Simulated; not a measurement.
# Au-Os-Os-Au stack of (111) layers: electron–phonon coupling and resistivity

Wanted: the electron–phonon coupling λ, α²F(ω) and the phonon-limited resistivity of Au-Os-Os-Au stack of (111) layers, on meshes from cheap to dear.

Method: DFT PBEsol, scalar-relativistic, plane waves, PAW; PAW set soft_1.

### 1. The structure

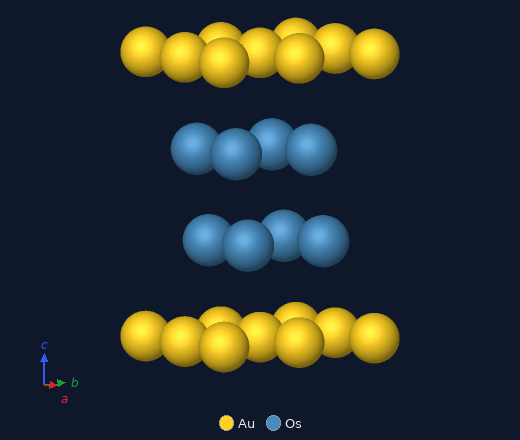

The starting structure, seen from the side, with the c axis up (gold yellow, osmium blue). 2×2×1 cells are drawn. Some periodic images of atoms are drawn too.

The cell holds 4 atoms: 2 Au and 2 Os. Its edges and angles: a = 2.709 Å, b = 2.709 Å, c = 17.637 Å, α = 90.0°, β = 90.0°, γ = 120.0°. Vacuum lies along c.

### 2. Rough relaxation

The start is far from rest, so a relaxation with loose thresholds does the first part.

The input, input.yaml:

```yaml
crystal:
  lattice:
    - [2.70946, 0.0, 0.0]
    - [-1.35473, 2.34646, 0.0]
    - [0.0, 0.0, 17.6368]
  atoms:
    - { symbol: Au, position: [0.0, 0.0, 0.31184794] }
    - { symbol: Os, position: [0.33333333, 0.66666667, 0.43728265] }
    - { symbol: Os, position: [0.66666667, 0.33333333, 0.56271735] }
    - { symbol: Au, position: [0.0, 0.0, 0.68815206] }
  periodic: [true, true, false]
kpoints:
  mp_grid: { grid: [9, 9, 1] }
hamiltonian:
  xc: pbesol
  pseudopotentials: { kind: paw, paw: { folder: soft_1 }, xc_functional: pbe }
scf:
  occupations: { method: gaussian, width: 0.1 }
output:
  forces: true
  stress: true
  eigenvalues: true
relax:
  adjacent_minimum: "off"
  f_tol: 0.05
  max_steps: 80
  cell: { stress_2d_tol: 0.02 }
```

Run with:

```bash
$ dft run input.yaml --threads 4 --pin off --max-ram 12288MiB --backend cpu --events-out ev --progress --plain --runs-dir out
```

Numbers of over 12 decimals in the logs are rounded to 6 here.

Log:

```text
Warning: crystal.periodic: the lattice vector that does not repeat stood 0.000° off the slab's normal, 17.637 Å along it as the deck builds it. The run solves the slab on a vector along the normal, 37.074 Å long, with every atom where it was (on the deck's vector they left 11.00 Å outside them, and the widest stretch free of ions among them is 2.21 Å). A fractional position that the run reports is one of the run's ce [...]
The last accepted step is kept in <dir> (removed where the run ends without a failure and the disk answers)
crystal.periodic: the lattice vector that does not repeat stood 0.000° off the slab's normal, 17.637 Å along it as the deck builds it. The run solves the slab on a vector along the normal, 37.074 Å long, with every atom where it was (on the deck's vector they left 11.00 Å outside them, and the widest stretch free of ions among them is 2.21 Å). A fractional position that the run reports is one of the run's cell, which [...]
Engine: dft, aarch64-unknown-linux-gnu
Pseudopotentials: kind: paw
Pseudopotential: Au, paw, valence charge 19, recommended cutoff 420 eV (normal), soft_1/Au.paw
Pseudopotential: Os, paw, valence charge 16, recommended cutoff 420 eV (normal), soft_1/Os.paw
Functional definition: PBEsol
  exchange = pbesol_x
  correlation = pbesol_c
Crystal: 4 atoms, lattice volume = 235.701 Å³
Basis set: ecut = 420 eV, 4653 PW (Γ), exchange–correlation on 40×40×500 points (8 copies of the dense FFT grid, shifted against one another)
Bands: 42, of which v1, the nominal top of the filled ones, is band 35 counted from 1 (34 counted from 0)
Symmetry: 12 space group operations
Space group: P-3m1 (ITA 164), of the structure as read, at distance tolerance 6.2e-5 Å
k-points: 12 of 81
Non-local potential: Au, projectors of the file, l = 0: 3, l = 1: 2, l = 2: 2, l = 3: 1
Non-local potential: Os, projectors of the file, l = 0: 3, l = 1: 2, l = 2: 2, l = 3: 1
PAW form: soft (Blöchl's): semilocal exchange-correlation on the pseudo side does not see the compensation charge
PAW frozen core: Au, regenerated for the run's functional, and the local potential with it (the file was generated under x = pbe(κ = 0.804, μ = 0.219515), c = pbe(β = 0.066725))
PAW frozen core: Os, regenerated for the run's functional, and the local potential with it (the file was generated under x = pbe(κ = 0.804, μ = 0.219515), c = pbe(β = 0.066725))
PAW one-centre angular grid: Au, 590 points (default); XC on 64 Gauss nodes
PAW one-centre angular grid: Os, 590 points (default); XC on 64 Gauss nodes
Initial density: superposition of atomic densities (neutral atoms: chi_scale 0, normalization atom)
Initial wavefunctions: pseudopotential atomic-orbital guess
Functional: x = pbesol(κ = 0.804, μ = 0.123457), c = pbesol(β = 0.046)
SCF iter   1: F=—  HF=-48524.168223 eV  |F-HF|=—  |Δ(HF+E_count)|=         —  Δρ=7.72e-2  dr2=7.95e1  ethr=3.10e-3  ⟨swp⟩=16.6  Hψ=4067  notcnv=0  defer=2
preconditioner: auto → LDOS  [metal: Δε(μ)=0.086 eV  Ē_g=7.343 eV  σ=0.100 eV  W_gap=0.45  n_scr=26 (ndim 8)  ℏωp=14.9 eV  f_vac=0.718  D(μ)=4.54/eV (n_scr^D=22)  β→1.0]
SCF iter   2: F=—  HF=-48521.176595 eV  |F-HF|=—  |Δ(HF+E_count)|=    2.99e0  Δρ=4.26e-2  dr2=6.10e0  ethr=3.10e-3  ⟨swp⟩=4.3  Hψ=1530  notcnv=0  defer=13
SCF iter   3: F=—  HF=-48520.215145 eV  |F-HF|=—  |Δ(HF+E_count)|=   9.61e-1  Δρ=1.69e-2  dr2=2.53e0  ethr=3.10e-3  ⟨swp⟩=3.2  Hψ=1357  notcnv=0  defer=18
SCF iter   4: F=—  HF=-48519.971900 eV  |F-HF|=—  |Δ(HF+E_count)|=   2.43e-1  Δρ=4.48e-3  dr2=7.21e-2  ethr=3.10e-3  ⟨swp⟩=2.6  Hψ=869  notcnv=0  defer=18
SCF iter   5: F=—  HF=-48519.968258 eV  |F-HF|=—  |Δ(HF+E_count)|=   3.64e-3  Δρ=1.57e-3  dr2=1.09e-2  ethr=1.03e-4  ⟨swp⟩=3.5  Hψ=1335  notcnv=0  defer=20
SCF iter   6: F=—  HF=-48519.969520 eV  |F-HF|=—  |Δ(HF+E_count)|=   1.26e-3  Δρ=3.30e-4  dr2=5.20e-4  ethr=1.56e-5  ⟨swp⟩=3.4  Hψ=1059  notcnv=0  defer=20
SCF iter   7: F=—  HF=-48519.969637 eV  |F-HF|=—  |Δ(HF+E_count)|=   1.17e-4  Δρ=1.32e-4  dr2=1.52e-4  ethr=7.42e-7  ⟨swp⟩=3.8  Hψ=1185  notcnv=0  defer=20
SCF iter   8: F=—  HF=-48519.969624 eV  |F-HF|=—  |Δ(HF+E_count)|=   1.25e-5  Δρ=5.39e-5  dr2=1.39e-5  ethr=2.17e-7  ⟨swp⟩=2.8  Hψ=913  notcnv=0  defer=20
SCF iter   9: F=—  HF=-48519.969571 eV  |F-HF|=—  |Δ(HF+E_count)|=   5.33e-5  Δρ=1.07e-5  dr2=4.79e-7  ethr=1.99e-8  ⟨swp⟩=3.4  Hψ=1015  notcnv=0  defer=20
iter 10 did not close the SCF: its close was put off until two iterations running show no level that it waits for move by more than its bar (scf_convergence_deferred on its scf_iter line)
SCF iter  10: F=-48519.969571 eV  HF=-48519.969571 eV  |F-HF|=3.41e-8  |Δ(HF+E_count)|=   5.89e-7  Δρ=2.60e-6  dr2=1.09e-8  ethr=1.43e-10  ⟨swp⟩=24.0  Hψ=4043  notcnv=0
iter 11 did not close the SCF: its close was put off until two iterations running show no level that it waits for move by more than its bar (scf_convergence_deferred on its scf_iter line)
SCF iter  11: F=-48519.969571 eV  HF=-48519.969571 eV  |F-HF|=1.22e-9  |Δ(HF+E_count)|=   3.48e-8  Δρ=9.38e-7  dr2=2.28e-9  ethr=1.55e-11  ⟨swp⟩=6.9  Hψ=2345  notcnv=0
SCF iter  12: F=-48519.969571 eV  HF=-48519.969571 eV  |F-HF|=1.54e-9  |Δ(HF+E_count)|=   1.14e-9  Δρ=2.42e-7  dr2=1.63e-10  ethr=3.25e-12  ⟨swp⟩=4.4  Hψ=1984  notcnv=0
SCF 1 converged in 12 iterations: F = -48519.969571 eV  dr2 = 1.63e-10
  greatest PAW one-centre occupation: 1.000 electrons in one spin orbital (limit 2), on the Au atom at site 3 (counted from 0), in its partial waves of l = 0
relax step   1: F+E_penalty+E_count = -48519.96957149 eV  Δ(F+E_penalty+E_count) = +0.000e0 eV  max|allowed force component| = 3.439e0 eV/Å  Δτ_max = 0.0000 Å  P = +11.943 N/m  Ω = 235.701 Å³  fix = [c, alpha, beta]  reactions: c +0.000 N/m  (12 SCF iters, dr2 threshold 1.00e-7 eV, accepted)
Crystal: 4 atoms, lattice volume = 245.321 Å³
Basis set: ecut = 420 eV, 4755 PW (Γ), exchange–correlation on 40×40×500 points (8 copies of the dense FFT grid, shifted against one another)
Initial density: handed on by an earlier stage of this run
Initial wavefunctions: those handed on with the density
iter 1 solved again at ethr=1.26e-3 eV; its pass at ethr=3.10e-3 eV (dr2=8.85e-1 eV) is discarded
SCF iter   1: F=—  HF=-48520.352101 eV  |F-HF|=—  |Δ(HF+E_count)|=         —  Δρ=1.23e-2  dr2=8.61e-1  ethr=1.26e-3  ⟨swp⟩=2.1  Hψ=3824  notcnv=0
preconditioner: auto → LDOS  [metal: Δε(μ)=0.044 eV  Ē_g=7.503 eV  σ=0.100 eV  W_gap=0.25  n_scr=26 (ndim 8)  ℏωp=14.6 eV  f_vac=0.711  D(μ)=3.41/eV (n_scr^D=18)  β→1.0]
[...]
preconditioner: auto → LDOS  [metal: Δε(μ)=0.030 eV  Ē_g=7.142 eV  σ=0.100 eV  W_gap=0.17  n_scr=26 (ndim 8)  ℏωp=14.7 eV  f_vac=0.708  D(μ)=4.42/eV (n_scr^D=20)  β→1.0]
SCF iter   2: F=—  HF=-48520.537273 eV  |F-HF|=—  |Δ(HF+E_count)|=   1.67e-2  Δρ=6.17e-3  dr2=3.05e-1  ethr=3.25e-4  ⟨swp⟩=3.8  Hψ=1199  notcnv=0
SCF iter   3: F=—  HF=-48520.467349 eV  |F-HF|=—  |Δ(HF+E_count)|=   6.99e-2  Δρ=1.02e-3  dr2=1.74e-3  ethr=3.25e-4  ⟨swp⟩=3.1  Hψ=1145  notcnv=0  defer=13
SCF iter   4: F=—  HF=-48520.468728 eV  |F-HF|=—  |Δ(HF+E_count)|=   1.38e-3  Δρ=4.29e-4  dr2=9.90e-4  ethr=2.49e-6  ⟨swp⟩=4.2  Hψ=1397  notcnv=0  defer=13
SCF iter   5: F=—  HF=-48520.468628 eV  |F-HF|=—  |Δ(HF+E_count)|=   1.00e-4  Δρ=1.41e-4  dr2=4.02e-5  ethr=1.41e-6  ⟨swp⟩=3.0  Hψ=938  notcnv=0  defer=13
SCF iter   6: F=—  HF=-48520.468627 eV  |F-HF|=—  |Δ(HF+E_count)|=   8.53e-7  Δρ=4.12e-5  dr2=1.67e-5  ethr=5.74e-8  ⟨swp⟩=3.4  Hψ=1170  notcnv=0  defer=13
SCF iter   7: F=—  HF=-48520.468628 eV  |F-HF|=—  |Δ(HF+E_count)|=   1.17e-6  Δρ=1.82e-5  dr2=8.03e-7  ethr=2.38e-8  ⟨swp⟩=2.9  Hψ=813  notcnv=0  defer=13
SCF iter   8: F=-48520.468629 eV  HF=-48520.468629 eV  |F-HF|=8.94e-8  |Δ(HF+E_count)|=   5.98e-7  Δρ=8.29e-6  dr2=1.48e-7  ethr=5.71e-10  ⟨swp⟩=17.7  Hψ=3297  notcnv=0
SCF 3 converged in 8 iterations: F = -48520.468629 eV  dr2 = 1.48e-7
relax step   3: F+E_penalty+E_count = -48520.46862881 eV  Δ(F+E_penalty+E_count) = -2.681e-1 eV  max|allowed force component| = 1.224e0 eV/Å  Δτ_max = 0.1356 Å  P = -5.314 N/m  Ω = 243.074 Å³  energy of the carried Pulay correction = -1.018e-3 eV  fix = [c, alpha, beta]  reactions: c -0.000 N/m  (8 SCF iters, dr2 threshold 4.00e-7 eV, accepted)
[...]
relax step   4: F+E_penalty+E_count = -48520.55183436 eV  Δ(F+E_penalty+E_count) = -8.321e-2 eV  max|allowed force component| = 2.764e-1 eV/Å  Δτ_max = 0.1412 Å  P = +2.698 N/m  Ω = 241.404 Å³  energy of the carried Pulay correction = -7.899e-4 eV  fix = [c, alpha, beta]  reactions: c +0.000 N/m  (8 SCF iters, dr2 threshold 4.00e-7 eV, accepted)
[...]
relax step   5: F+E_penalty+E_count = -48520.56749640 eV  Δ(F+E_penalty+E_count) = -1.566e-2 eV  max|allowed force component| = 1.682e-2 eV/Å  Δτ_max = 0.0460 Å  P = +0.163 N/m  Ω = 242.070 Å³  energy of the carried Pulay correction = -8.810e-4 eV  fix = [c, alpha, beta]  reactions: c +0.000 N/m  (6 SCF iters, dr2 threshold 4.00e-7 eV, accepted)
[...]
relax step   6: F+E_penalty+E_count = -48520.56754696 eV  Δ(F+E_penalty+E_count) = -5.056e-5 eV  max|allowed force component| = 3.347e-4 eV/Å  Δτ_max = 0.0031 Å  P = -0.001 N/m  Ω = 242.123 Å³  energy of the carried Pulay correction = -8.882e-4 eV  fix = [c, alpha, beta]  reactions: c -0.000 N/m  (6 SCF iters, dr2 threshold 2.41e-8 eV, accepted)
Initial wavefunctions: pseudopotential atomic-orbital guess (no wavefunctions were taken with the density)
iter 1 solved again at ethr=1.12e-7 eV; its pass at ethr=3.10e-3 eV (dr2=7.83e-5 eV) is discarded
SCF iter   1: F=—  HF=-48520.567059 eV  |F-HF|=—  |Δ(HF+E_count)|=         —  Δρ=8.42e-5  dr2=9.11e-7  ethr=1.12e-7  ⟨swp⟩=7.8  Hψ=6621  notcnv=0
preconditioner: auto → LDOS  [insulator: Δε(μ)=0.114 eV  Ē_g=7.353 eV  σ=0.100 eV  W_gap=0.57  n_scr=26 (ndim 8)  ℏωp=14.7 eV  f_vac=0.711  D(μ)=3.58/eV (n_scr^D=18)  ε∞_Penn≈5.0  β→1.0]
SCF iter   2: F=—  HF=-48520.568443 eV  |F-HF|=—  |Δ(HF+E_count)|=   1.38e-3  Δρ=1.04e-5  dr2=2.69e-7  ethr=1.30e-9  ⟨swp⟩=5.2  Hψ=1650  notcnv=0
SCF iter   3: F=—  HF=-48520.568436 eV  |F-HF|=—  |Δ(HF+E_count)|=   7.00e-6  Δρ=3.86e-6  dr2=4.50e-8  ethr=3.84e-10  ⟨swp⟩=3.4  Hψ=1248  notcnv=0
SCF iter   4: F=—  HF=-48520.568442 eV  |F-HF|=—  |Δ(HF+E_count)|=   6.16e-6  Δρ=8.51e-7  dr2=3.46e-9  ethr=6.43e-11  ⟨swp⟩=3.7  Hψ=1146  notcnv=0
SCF iter   5: F=—  HF=-48520.568443 eV  |F-HF|=—  |Δ(HF+E_count)|=   7.06e-7  Δρ=5.33e-7  dr2=3.75e-9  ethr=4.94e-12  ⟨swp⟩=4.0  Hψ=1315  notcnv=0
SCF iter   6: F=—  HF=-48520.568443 eV  |F-HF|=—  |Δ(HF+E_count)|=   4.74e-8  Δρ=1.58e-7  dr2=1.35e-10  ethr=4.94e-12  ⟨swp⟩=2.8  Hψ=808  notcnv=0
SCF iter   7: F=—  HF=-48520.568443 eV  |F-HF|=—  |Δ(HF+E_count)|=   1.55e-9  Δρ=2.74e-8  dr2=6.27e-12  ethr=1.00e-12  ⟨swp⟩=2.9  Hψ=948  notcnv=0
SCF iter   8: F=-48520.568443 eV  HF=-48520.568443 eV  |F-HF|=4.37e-9  |Δ(HF+E_count)|=   1.53e-9  Δρ=1.49e-8  dr2=4.67e-13  ethr=1.00e-12  ⟨swp⟩=16.8  Hψ=3899  notcnv=0
SCF 7 converged in 8 iterations: F = -48520.568443 eV  dr2 = 4.67e-13
relax step   7: F+E_penalty+E_count = -48520.56844299 eV  Δ(F+E_penalty+E_count) = -8.960e-4 eV  max|allowed force component| = 4.403e-4 eV/Å  Δτ_max = 0.0000 Å  P = -0.009 N/m  Ω = 242.123 Å³  fix = [c, alpha, beta]  reactions: c -0.000 N/m  stress off target by 8.74e-3 N/m on what of the cell is left free  SCF on the basis re-selected at this cell (its energy is not comparable with the rows above)  (8 SCF iters)
basis re-selected at this cell: Δ(F+E_penalty+E_count) = -8.960e-4 eV, ΔP = -0.008 N/m vs the last step (what re-selecting the basis moved, of the pressure what is left beyond the Pulay correction that the steps carried, after the strain that the cell walked since its last selection, with what the two solves' SCF thresholds leave and, on support functions, any second-order correction that the steps lacked; it is no m [...]
SCF converged after 8 iterations
Free energy (F): -48520.568443 eV
Harris-Foulkes:  -48520.568443 eV  (|F-HF|=4.37e-9)
Internal energy: -48520.550550 eV  (E = F + TS)
E sigma→0 (E₀):  -48520.559496 eV
Entropy (-TS):   -0.017893 eV (-4.473 meV/atom)
Fermi energy:    -5.278427 eV
--- Per-component energies (eV) ---
  E_band       = -2521.219903
  E_kinetic    = 2139.323176
  E_local      = -427351.100479  (includes V_loc(G=0)·N_el)
  E_nonlocal   = 601.161148
  E_hartree    = 212201.068630
  E_xc         = -892.480918
  E_vxc        = -1012.816968  (∫ρ·V_xc dr)
  E_paw        = -37009.958590  (= ΣΔE_a)
  E_vpaw       = -1299.928300  (= ΣTr[D̂ρ^β])
  E_aug_tail   = 0.004048  (compensation charges beyond the density's cutoff)
  E_ewald      = 201790.317386
  E_core_change = 1.115049  (= ΣΔE_core)
  E_smearing   = -0.017893  (= −TS)
  E_closure    = -0.000000  (closes the sum)
  Σ components = -48520.568443   (vs F -48520.568443, Δ=0.00e0)
--- Forces (eV/Å), atoms counted from 1 ---
  atom   1  Au     0.00000000     0.00000000     0.00044031
  atom   2  Os    -0.00000000    -0.00000000     0.00040781
  atom   3  Os     0.00000000     0.00000000    -0.00040781
  atom   4  Au    -0.00000000    -0.00000000    -0.00044031
  max |Σ_I F_I| component: 1.39e-17 eV/Å
--- 2D stress c σ (N/m, compression-positive) ---
       -0.008741       0.000000       0.000000
        0.000000      -0.008741      -0.000000
        0.000000      -0.000000      -0.000000
  P = ½ c Tr σ = -0.0087 N/m
--- Band table (eV; the first three rows and the last of 12) ---
  k-point 0: bands = [... 31 lower, -7.6726, -7.6165, -7.4250, -7.4250, -6.4211, -5.4750, -5.4750, -5.2055, ... 3 higher]
  k-point 1: bands = [... 31 lower, -7.9704, -7.7496, -7.4861, -7.3372, -6.1536, -5.5190, -5.5156, -4.8919, ... 3 higher]
  k-point 2: bands = [... 31 lower, -8.0736, -7.4391, -7.4275, -6.6211, -6.6143, -5.2052, -4.8228, -3.4269, ... 3 higher]
  k-point 11: bands = [... 31 lower, -7.2473, -6.7756, -5.0593, -4.0700, -4.0700, -0.9909, -0.2654, 0.1230, ... 3 higher]
--- Relaxed structure (6 steps of the walk, 6 accepted, 1 SCFs on fresh bases) ---
  F+E_penalty+E_count = -48520.56844299 eV   max|allowed force component| = 4.403e-4 eV/Å   (the final SCF, on the basis selected at the relaxed cell)
  cell:  # Å, volume = 242.1233 Å³
    - [2.746127, 0.0, 0]
    - [-1.373063, 2.378216, 0]
    - [0, 0, 37.073601007232]
  atoms:
    - { symbol: Au, position: [-6.046143236672878e-18, -1.7274694961922406e-18, 0.145399] }
    - { symbol: Os, position: [0.333333, 0.666667, 0.210905] }
    - { symbol: Os, position: [0.666667, 0.333333, 0.264819] }
    - { symbol: Au, position: [6.046143236672874e-18, 1.7274694961922392e-18, 0.330325] }
```

It took 21 s on 4 threads of Arm Neoverse V1, shared host; peak memory 0.65 GiB; 74 s of CPU time.

Relaxation path:

```csv
step,energy less that of the first step (eV),largest force component (eV/Å),volume (Å³)
1,0.0000,3.4394,235.70
2,-0.2309,4.6690,245.32
3,-0.4991,1.2239,243.07
4,-0.5823,0.2764,241.40
5,-0.5979,0.0168,242.07
6,-0.5980,0.0003,242.12
7*,-0.5989,0.0004,242.12
```

Relaxation steps marked * repeat the geometry before them on a plane-wave basis chosen anew for their cell, so energy and pressure can jump there.

The run keeps the 12 symmetry operations that it works with, so distortions that break them were not tested.

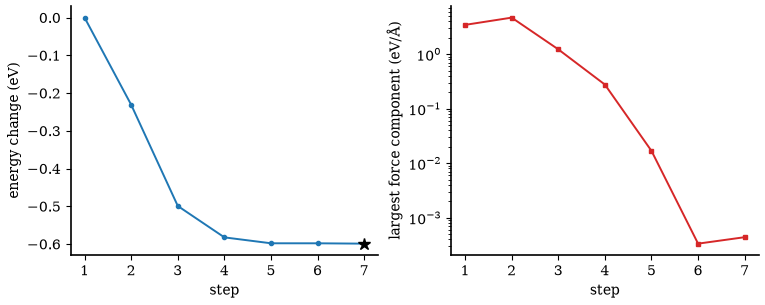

Energy and largest force along the relaxation. Stars mark steps on a basis chosen anew.

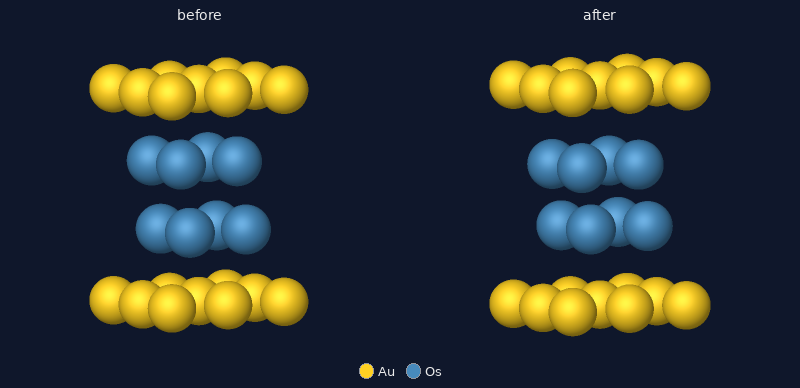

Before and after, at one scale.

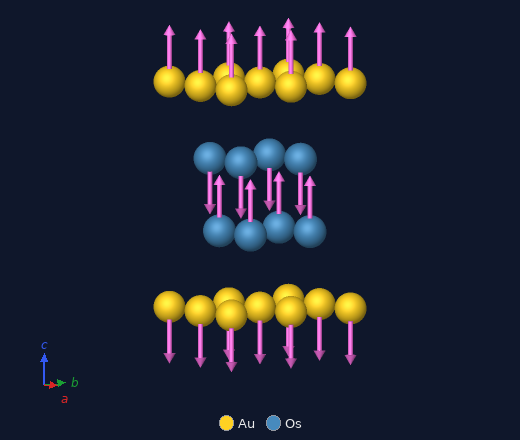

Displacements in the relaxation, exaggerated, measured against the changing cell; the longest in the cell stands for 0.11 Å. 2×2×1 cells are drawn. Some periodic images of atoms are drawn too.

| cell as run | before | after | change |
| --- | --- | --- | --- |
| a (Å) | 2.709 | 2.746 | +1.4 % |
| b (Å) | 2.709 | 2.746 | +1.4 % |

The atoms that moved most (Å, along periodic axes as changes of fractional coordinates times the final cell, across vacuum about the mean position):

```
atom     dx     dy      dz  length
 Au1  0.000  0.000  -0.110   0.110
 Au4  0.000  0.000   0.110   0.110
 Os2  0.000  0.000   0.107   0.107
 Os3  0.000  0.000  -0.107   0.107
```

The relaxed structure:

```xyz
4
Lattice="2.7461 0.0000 0.0000 -1.3731 2.3782 0.0000 0.0000 0.0000 37.0736" Properties=species:S:1:pos:R:3
Au    0.0000    0.0000    5.3905
Os    0.0000    1.5855    7.8190
Os    1.3731    0.7927    9.8178
Au    0.0000    0.0000   12.2463
```

Numbers from this step:

```yaml
metallic_on_mesh: yes
gap_on_the_k_mesh: 0 eV
```

The relaxation ends with a largest force component of 4.4e-4 eV/Å.

[end of part 1 of 4]

[Logs are printed without paths, hosts, clocks, repeated set-up lines and the standing remarks that a program may print on its own settings, such as how far it seeks lower states.]

[Hosts, paths, dates, database ids (printed as entryN), source tags and the programs' standing remarks are cut or masked in the printed files.]
